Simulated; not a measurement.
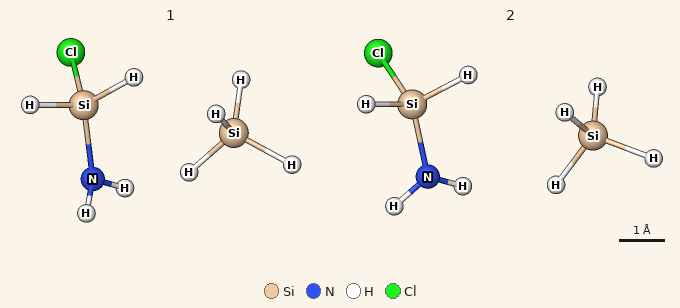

Two geometries of Si2NH8Cl, drawn at one scale. One is the start of a relaxation, the other its converged end. A ball-and-stick model, seen at a tilt.

Theory: RKS PBE0-D4/def2-SVP. (no spin polarisation; force threshold 0.03 eV/Å; at most 50 steps)

Which of the two is the end point?

Answer. Structure 2 is the relaxed one. The run was meant to prepare an end point of a later path (reaction) calculation, from a guessed geometry; whether the relaxed structure still is that end point isn't judged here. The atom that moves furthest after the best rigid fit is an H atom (1.00 Å). By element the largest moves are H 1.00 Å, Cl 0.73 Å, Si 0.46 Å, N 0.16 Å. Some distances before and after: N–Si 1.773 → 1.713 Å, H–Si 1.449 → 1.493 Å, Cl–Si 2.065 → 2.086 Å. Among the angles between lasting bonds that change: N–Si–H 118.0° → 108.4°, N–Si–Cl 107.0° → 115.1°, H–Si–Cl 111.0° → 106.3°. After 11 accepted moves (13 points after the start) the energy has fallen by 31.4 kJ/mol. The largest force component goes from 1.3 to 0.0086 eV/Å. The line search rejected the trial steps at points 3, 9 of the run, counted from 0.

Time and hardware: the PBE0-D4/def2-SVP relaxation behind this (12 atoms in its input) took 33 s of wall time on 2 threads of AMD EPYC 7B13 (Zen 3), with a peak memory of 0.25 GiB. Launch command: `dft run input.yaml --threads 2 --pin off --max-ram 3072MiB --backend cpu --events-out ev --progress --plain --runs-dir out`. The host was shared, and the program was a development build.
